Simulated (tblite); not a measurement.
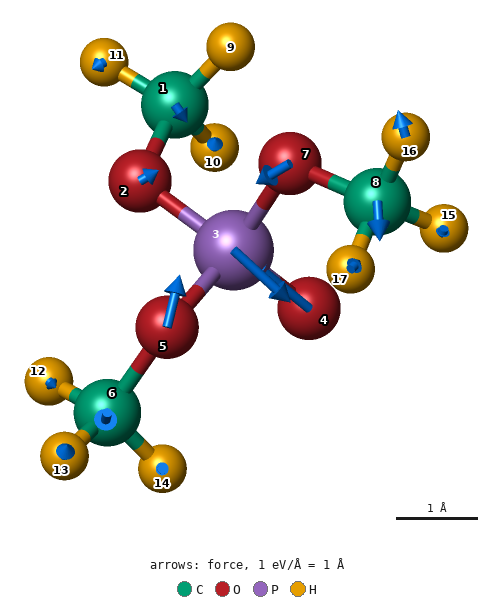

Starting geometry of C3H9O4P with the computed forces as blue arrows. A ball-and-stick model, seen from a free direction.

Method: GFN2-xTB geometry optimisation, gas phase in tblite 0.8.0. 

**What follows when this structure is relaxed?**

It isn't relaxed: the largest force vector, on O4, is 1.21 eV/Å. The final displacements have little in common with the starting forces (cosine between the two patterns 0.11). Over 59 geometry steps the energy falls by 0.121 eV. The largest moves after the best rigid fit, 0.38 Å, are those of H11 and H15. By element the largest moves are H 0.38 Å, O 0.22 Å, P 0.14 Å, C 0.06 Å. Near-neighbour distances that change, for instance: P3–O5 1.618 → 1.594 Å, P3–O4 1.485 → 1.466 Å, C1–O2 1.428 → 1.419 Å, O5–C6 1.410 → 1.418 Å. Among other motions, groups turn about O5–C6 by about 30°, O7–C8 by about 30°, C1–O2 by about 25°.

Cost: the GFN2-xTB geometry optimisation behind this (17 atoms in its input) took 0.6 s on one thread of Intel Xeon Platinum 8375C, with a peak memory of 0.18 GiB. The host was shared, so the time is rough.
